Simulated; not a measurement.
# 57SiO₂–27Al₂O₃–16BaO (mol %) glass: pair distribution functions

A 57SiO₂–27Al₂O₃–16BaO (mol %) glass at 2.73 g/cm³. 149 atoms were melted at 4000 K with the pair potential of Pedone and co-workers (2006) and cooled to 300 K at 25 K/ps. After that the atoms were relaxed with revPBE in the fixed cell. The density is an input, not a result. g(r) compares the number of pairs at each distance with that of a uniform spread of atoms, here smoothed by 0.05 Å. Other pairs aren't drawn.

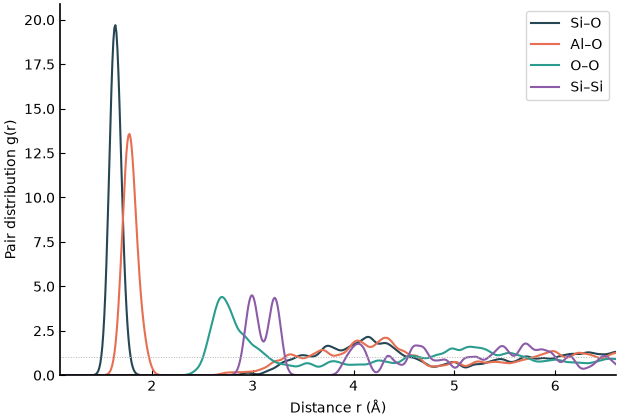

The Si–O bonds average 1.65 Å, with a spread of 0.03 Å, and no Si–O pair lies between 1.75 and 2.95 Å, so neighbours can be counted without a choice of cutoff: every Si atom has four. The first O–O peak is at 2.71 Å, 1.65 times the bond length; in a regular tetrahedron the edge is 1.63 times the distance from the centre to a corner. The Al–O bonds average 1.79 Å, with a spread of 0.06 Å, and no Al–O pair lies between 1.95 and 2.72 Å, so neighbours can be counted without a choice of cutoff: 4.04 for each Al atom on average. Beyond 6.6 Å, half the width of the box, the cell's own copies would show.

Values given without a source come from calculations.

Measured cost: 11 min on 4 threads of Arm Neoverse N1, shared host (relaxation of atoms, revPBE, Ba7Al24Si25O93, 149 atoms, k-mesh 1×1×1, cutoff 420 eV).
